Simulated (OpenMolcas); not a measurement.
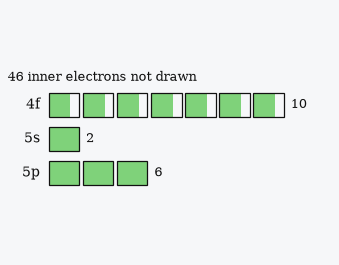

The outer shells of the leading configuration of the lowest level: a box for each of the 2l + 1 orbitals, shaded by the share of the shell that is filled, with the electron count at the right.

Multiconfigurational calculation for Ho³⁺ complex (part 1 of 2)

System: Ho³⁺ with 6 ligands (O; trigonal antiprism, 2.13 Å), neutralised by 6 outer point charges of +1.5 e, whose field is part of the energies.
Method: state-averaged CASSCF, active space 10 electrons in the shell 4f, basis ANO-RCC-VTZP on the metal and ANO-RCC-VDZP on the ligands, DKH2 scalar Hamiltonian, spin-orbit coupling by RASSI with atomic mean-field integrals (OpenMolcas).

## Input
```
&GATEWAY
Coord
7

Ho 0.0 0.0 0.0
O 0.000000 1.715326 1.262758
O -1.485516 -0.857663 1.262758
O 1.485516 -0.857663 1.262758
O 0.000000 -1.715326 -1.262758
O 1.485516 0.857663 -1.262758
O -1.485516 0.857663 -1.262758
Basis=Ho.ANO-RCC-VTZP,O.ANO-RCC-VDZP
Group=XYZ
NoMove
AngMom=0.0 0.0 0.0
AMFI
RICD
XField
3 Angstrom 0
0.000000 3.648087 2.685584 1.500000
3.159337 -1.824044 2.685584 1.500000
3.159337 1.824044 -2.685584 1.500000
&SEWARD
&RASSCF
FileOrb=start.orb
Symmetry=1
Spin=5
nActEl=10 0 0
Inactive=30 27
Ras2=0 7
CIRoot=35 35 1
SDav=35
CIMx=300
Iter=150 100
PrWF=0.3
OrbListing=Nothing
MaxOrb=0
LevShft=1.0
>>> COPY $Project.JobIph JOB001
&RASSCF
FileOrb=start.orb
Symmetry=1
Spin=3
nActEl=10 0 0
Inactive=30 27
Ras2=0 7
CIRoot=162 162 1
SDav=210
CIMx=300
Iter=150 100
PrWF=0.3
OrbListing=Nothing
MaxOrb=0
CIOnly
LevShft=1.0
>>> COPY $Project.JobIph JOB002
&RASSCF
FileOrb=start.orb
Symmetry=1
Spin=1
nActEl=10 0 0
Inactive=30 27
Ras2=0 7
CIRoot=162 162 1
SDav=196
CIMx=300
Iter=150 100
PrWF=0.3
OrbListing=Nothing
MaxOrb=0
CIOnly
LevShft=1.0
>>> COPY $Project.JobIph JOB003
&RASSI
NrOfJobIphs=3 30 106 31
1 2 3 4 5 6 7 8 9 10 11 12 13 14 15 16 17 18 19 20 21 22 23 24 25 26 27
28 29 30
1 2 3 4 5 6 7 8 9 10 11 12 13 14 15 16 17 18 19 20 21 22 23 24 25 26 27
28 29 30 31 32 33 34 35 36 37 38 39 40 41 42 43 44 45 46 47 48 49 50 51
52 53 54 55 56 57 58 59 60 61 62 63 64 65 66 67 68 69 70 71 72 73 74 75
76 77 78 79 80 81 82 83 84 85 86 87 88 89 90 91 92 93 94 95 96 97 98 99
100 101 102 103 104 105 106
1 2 3 4 5 6 7 8 9 10 11 12 13 14 15 16 17 18 19 20 21 22 23 24 25 26 27
28 29 30 31
IphNames
JOB001
JOB002
JOB003
EJob
SpinOrbit
DIPRint=1.0
SOCoupling=1000.0
Subsets=2
Property=9
'ANGMOM' 1 'ANGMOM' 2 'ANGMOM' 3 'MLTPL  1' 1 'MLTPL  1' 2 'MLTPL  1' 3
'AMFI' 1 'AMFI' 2 'AMFI' 3
SOProperty=3
'ANGMOM' 1 'ANGMOM' 2 'ANGMOM' 3
```

The file start.orb holds starting orbitals from an earlier step. A driver script formed the levels outside the program, from RASSI's spin-orbit matrix and the active-space energies, averaged over the components of each term or state.

Hardware: 1 thread of Arm Neoverse V1, 24 GiB of memory available, shared host.

Command:
```bash
OMP_NUM_THREADS=1 MOLCAS_MEM=2457 MOLCAS_PROJECT=a pymolcas a.inp > a.log  # once for each step of the input, in one work folder
```

## Output (extracts)
```
--- SEWARD ---
Basis set label: HO.ANO-RCC...8S7P5D3F2G1H.

      Electronic valence basis set:
      ------------------
      Associated Effective Charge  67.000000 au
      Associated Actual Charge     67.000000 au
      Nuclear Model: Point charge

      Shell  nPrim  nBasis  Cartesian Spherical Contaminant
         s      25       8        X
         p      22       7        X
         d      15       5                 X
         f      11       3                 X
         g       4       2                 X
         h       2       1                 X
                  Relativistic Douglas-Kroll-Hess integrals:
                    - DKH order of Hamiltonian: 2
                    - DKH order of Properties : 0
                  Atomic mean-field integrals
--- RASSCF ---
Wave function specifications:
      -----------------------------

      Number of closed shell electrons         114
      Number of electrons in active shells      10
      Max number of holes in RAS1 space          0
      Max nr of electrons in RAS3 space          0
      Number of inactive orbitals               57
      Number of active orbitals                  7
      Number of secondary orbitals             124
      Spin quantum number                      2.0
      State symmetry                             1
Orbital specifications:
      -----------------------

      Symmetry species                           1   2
                                                ag  au
      Frozen orbitals                            0   0
      Inactive orbitals                         30  27
      Active orbitals                            0   7
      RAS1 orbitals                              0   0
      RAS2 orbitals                              0   7
      RAS3 orbitals                              0   0
      Secondary orbitals                        63  61
      Deleted orbitals                           0   0
      Number of basis functions                 93  95
      Number of CSFs                            35
      Number of root(s) required                35
      Iter CI   SX   CI       RASSCF       Energy    max ROT     max BLB   max BLB  Level Ln srch  Step   QN
          iter iter root      energy       change     param      element    value   shift minimum  type update
 Nr of preliminary CI iterations:   1
      Total energies have been shifted. Add               -13000.00 au
        1   1   12    0   -55.08345361    0.00E+00  -7.70E-02   15  70 2 -6.23E-01*  1.44   0.00    SX    NO
        2   1   15    0   -57.45007581   -2.37E+00* -6.32E-02   19  69 1 -3.20E-01*  0.92   0.00    SX    NO
        3   1   16    0   -58.27617166   -8.26E-01* -2.95E-02   19  69 1 -9.11E-02*  0.87   0.00    SX    NO
        4   1   17    0   -58.44547408   -1.69E-01*  2.76E-02   16  43 2 -6.55E-02*  0.78   0.00    SX    NO
        5   1   16    0   -58.53313665   -8.77E-02*  5.55E-02   16  43 2 -5.25E-02*  0.83   2.50    QN   YES
        6   1   15    0   -58.65092185   -1.18E-01*  2.92E-02   16  64 2 -3.58E-02*  0.82   1.74    LS   YES
        7   1   15    0   -58.67715041   -2.62E-02*  2.39E-02   15  70 2  3.54E-02*  0.81   1.43    QN   YES
        8   1   14    0   -58.70316172   -2.60E-02*  2.13E-02   17  67 1 -3.26E-02*  0.85   2.13    LS   YES
        9   1   14    0   -58.71300470   -9.84E-03* -1.12E-02   33  40 2  4.37E-02*  0.89   1.27    QN   YES
       10   1   14    0   -58.72706975   -1.41E-02* -1.14E-02   33  40 2  1.68E-02*  0.87   2.17    LS   YES
        ...
       24   1    8    0   -58.74133105   -1.66E-07* -3.84E-05   13  69 2 -5.29E-05   0.86   1.63    LS   YES
       25   1    8    0   -58.74133108   -2.92E-08* -1.59E-05   14  74 2  2.71E-05   0.86   1.00    QN   YES
       26   1    7    0   -58.74133110   -2.05E-08* -9.34E-06   19  45 1  1.28E-05   0.86   1.50    QN   YES
       27   1    6    0   -58.74133111   -5.85E-09  -5.04E-06   17  43 2 -8.40E-06   0.86   1.22    QN   YES
      Convergence after 27 iterations
       28   1    6    0   -58.74133111   -1.15E-09  -5.04E-06   17  43 2 -6.64E-06   0.86   1.22    QN   YES
      Natural orbitals and occupation numbers for root  1
      sym 2:   1.563086   1.459450   1.044879   1.921924   1.056031   1.540239   1.414391
      Natural orbitals and occupation numbers for root  2
      sym 2:   1.051327   1.546094   1.557979   1.922086   1.049628   1.458501   1.414384
      Natural orbitals and occupation numbers for root  3
      sym 2:   1.840306   1.360411   1.648250   1.114564   1.405942   1.550193   1.080333
::    RASSCF root number  1 Total energy: -13058.82250772
::    RASSCF root number  2 Total energy: -13058.82250772
::    RASSCF root number  3 Total energy: -13058.82245079
::    RASSCF root number  4 Total energy: -13058.82245079
::    RASSCF root number  5 Total energy: -13058.82239508
::    RASSCF root number  6 Total energy: -13058.82182345
::    RASSCF root number  7 Total energy: -13058.82181505
::    RASSCF root number  8 Total energy: -13058.82174365
::    RASSCF root number  9 Total energy: -13058.82174365
::    RASSCF root number 10 Total energy: -13058.82170118
::    RASSCF root number 11 Total energy: -13058.82166471
::    RASSCF root number 12 Total energy: -13058.82166471
::    RASSCF root number 13 Total energy: -13058.82155944
::    RASSCF root number 14 Total energy: -13058.74156394
::    RASSCF root number 15 Total energy: -13058.74156394
::    RASSCF root number 16 Total energy: -13058.74144951
::    RASSCF root number 17 Total energy: -13058.74141334
::    RASSCF root number 18 Total energy: -13058.74141334
::    RASSCF root number 19 Total energy: -13058.74134127
::    RASSCF root number 20 Total energy: -13058.74122221
::    RASSCF root number 21 Total energy: -13058.74070709
::    RASSCF root number 22 Total energy: -13058.69614837
::    RASSCF root number 23 Total energy: -13058.69614837
::    RASSCF root number 24 Total energy: -13058.69614393
::    RASSCF root number 25 Total energy: -13058.69487254
::    RASSCF root number 26 Total energy: -13058.69487254
::    RASSCF root number 27 Total energy: -13058.69477092
::    RASSCF root number 28 Total energy: -13058.69477092
::    RASSCF root number 29 Total energy: -13058.69468529
::    RASSCF root number 30 Total energy: -13058.69465008
--- RASSCF ---
Wave function specifications:
      -----------------------------

      Number of closed shell electrons         114
      Number of electrons in active shells      10
      Max number of holes in RAS1 space          0
      Max nr of electrons in RAS3 space          0
      Number of inactive orbitals               57
      Number of active orbitals                  7
      Number of secondary orbitals             124
      Spin quantum number                      1.0
      State symmetry                             1
Orbital specifications:
      -----------------------

      Symmetry species                           1   2
                                                ag  au
      Frozen orbitals                            0   0
      Inactive orbitals                         30  27
      Active orbitals                            0   7
      RAS1 orbitals                              0   0
      RAS2 orbitals                              0   7
      RAS3 orbitals                              0   0
      Secondary orbitals                        63  61
      Deleted orbitals                           0   0
      Number of basis functions                 93  95
      Number of CSFs                           210
      Number of root(s) required               162
      Iter CI   SX   CI       RASSCF       Energy    max ROT     max BLB   max BLB  Level Ln srch  Step   QN
          iter iter root      energy       change     param      element    value   shift minimum  type update
 Nr of preliminary CI iterations:   1
        1   1    0    0-13058.63167273    0.00E+00   0.00E+00   34  41 2 -1.06E-02*  0.00   0.00    SX    NO
      Natural orbitals and occupation numbers for root  1
      sym 2:   1.484623   1.439412   1.398002   1.441294   1.398002   1.439412   1.399255
      Natural orbitals and occupation numbers for root  2
      sym 2:   1.485537   1.433572   1.404797   1.408660   1.405768   1.450361   1.411303
      Natural orbitals and occupation numbers for root  3
      sym 2:   1.484746   1.439496   1.403632   1.447693   1.408592   1.405680   1.410160
::    RASSCF root number  1 Total energy: -13058.72606755
::    RASSCF root number  2 Total energy: -13058.72600753
::    RASSCF root number  3 Total energy: -13058.72600753
::    RASSCF root number  4 Total energy: -13058.72598565
::    RASSCF root number  5 Total energy: -13058.72593379
::    RASSCF root number  6 Total energy: -13058.72593379
::    RASSCF root number  7 Total energy: -13058.72592591
::    RASSCF root number  8 Total energy: -13058.72582308
::    RASSCF root number  9 Total energy: -13058.72582308
::    RASSCF root number 10 Total energy: -13058.72581030
::    RASSCF root number 11 Total energy: -13058.72581030
::    RASSCF root number 12 Total energy: -13058.72580699
::    RASSCF root number 13 Total energy: -13058.72572538
::    RASSCF root number 14 Total energy: -13058.72571356
::    RASSCF root number 15 Total energy: -13058.72571356
::    RASSCF root number 16 Total energy: -13058.69957313
::    RASSCF root number 17 Total energy: -13058.69957313
::    RASSCF root number 18 Total energy: -13058.69954113
::    RASSCF root number 19 Total energy: -13058.69921326
::    RASSCF root number 20 Total energy: -13058.69918026
::    RASSCF root number 21 Total energy: -13058.69918026
::    RASSCF root number 22 Total energy: -13058.69886712
::    RASSCF root number 23 Total energy: -13058.69886712
::    RASSCF root number 24 Total energy: -13058.69869844
::    RASSCF root number 25 Total energy: -13058.69869844
::    RASSCF root number 26 Total energy: -13058.69864781
::    RASSCF root number 27 Total energy: -13058.68916424
::    RASSCF root number 28 Total energy: -13058.68910881
::    RASSCF root number 29 Total energy: -13058.68910881
::    RASSCF root number 30 Total energy: -13058.68908608
--- RASSCF ---
Wave function specifications:
      -----------------------------

      Number of closed shell electrons         114
      Number of electrons in active shells      10
      Max number of holes in RAS1 space          0
      Max nr of electrons in RAS3 space          0
      Number of inactive orbitals               57
      Number of active orbitals                  7
      Number of secondary orbitals             124
      Spin quantum number                      0.0
      State symmetry                             1
Orbital specifications:
      -----------------------

      Symmetry species                           1   2
                                                ag  au
      Frozen orbitals                            0   0
      Inactive orbitals                         30  27
      Active orbitals                            0   7
      RAS1 orbitals                              0   0
      RAS2 orbitals                              0   7
      RAS3 orbitals                              0   0
      Secondary orbitals                        63  61
      Deleted orbitals                           0   0
      Number of basis functions                 93  95
      Number of CSFs                           196
      Number of root(s) required               162
      Iter CI   SX   CI       RASSCF       Energy    max ROT     max BLB   max BLB  Level Ln srch  Step   QN
          iter iter root      energy       change     param      element    value   shift minimum  type update
 Nr of preliminary CI iterations:   1
        1   1    0    0-13058.55034445    0.00E+00   0.00E+00   34  41 2 -1.86E-02*  0.00   0.00    SX    NO
      Natural orbitals and occupation numbers for root  1
      sym 2:   1.822683   1.493577   1.223520   1.589993   1.223520   1.493575   1.153132
      Natural orbitals and occupation numbers for root  2
      sym 2:   1.797107   1.544994   1.236059   1.264801   1.342133   1.626744   1.188161
      Natural orbitals and occupation numbers for root  3
      sym 2:   1.322101   1.396122   1.804940   1.687224   1.274392   1.343126   1.172096
::    RASSCF root number  1 Total energy: -13058.66725615
::    RASSCF root number  2 Total energy: -13058.66724430
::    RASSCF root number  3 Total energy: -13058.66724430
::    RASSCF root number  4 Total energy: -13058.66722255
::    RASSCF root number  5 Total energy: -13058.66722255
::    RASSCF root number  6 Total energy: -13058.66721389
::    RASSCF root number  7 Total energy: -13058.66709444
::    RASSCF root number  8 Total energy: -13058.66709444
::    RASSCF root number  9 Total energy: -13058.66707499
::    RASSCF root number 10 Total energy: -13058.66706991
::    RASSCF root number 11 Total energy: -13058.66706991
::    RASSCF root number 12 Total energy: -13058.66703856
::    RASSCF root number 13 Total energy: -13058.66703856
::    RASSCF root number 14 Total energy: -13058.66698225
::    RASSCF root number 15 Total energy: -13058.66696568
::    RASSCF root number 16 Total energy: -13058.66692954
::    RASSCF root number 17 Total energy: -13058.66692954
::    RASSCF root number 18 Total energy: -13058.64989309
::    RASSCF root number 19 Total energy: -13058.64986428
::    RASSCF root number 20 Total energy: -13058.64986428
::    RASSCF root number 21 Total energy: -13058.64916010
::    RASSCF root number 22 Total energy: -13058.64916010
::    RASSCF root number 23 Total energy: -13058.63702084
::    RASSCF root number 24 Total energy: -13058.63668079
::    RASSCF root number 25 Total energy: -13058.63653303
::    RASSCF root number 26 Total energy: -13058.63653303
::    RASSCF root number 27 Total energy: -13058.63623996
::    RASSCF root number 28 Total energy: -13058.63623996
::    RASSCF root number 29 Total energy: -13058.63512409
::    RASSCF root number 30 Total energy: -13058.63512409
```

(Continued in part 2.) Outcome of the run: converged.

Cost: the OpenMolcas run behind this (7 atoms in its input) needed 2.5 min of wall time on one thread of Arm Neoverse V1. The machine was shared with other jobs.
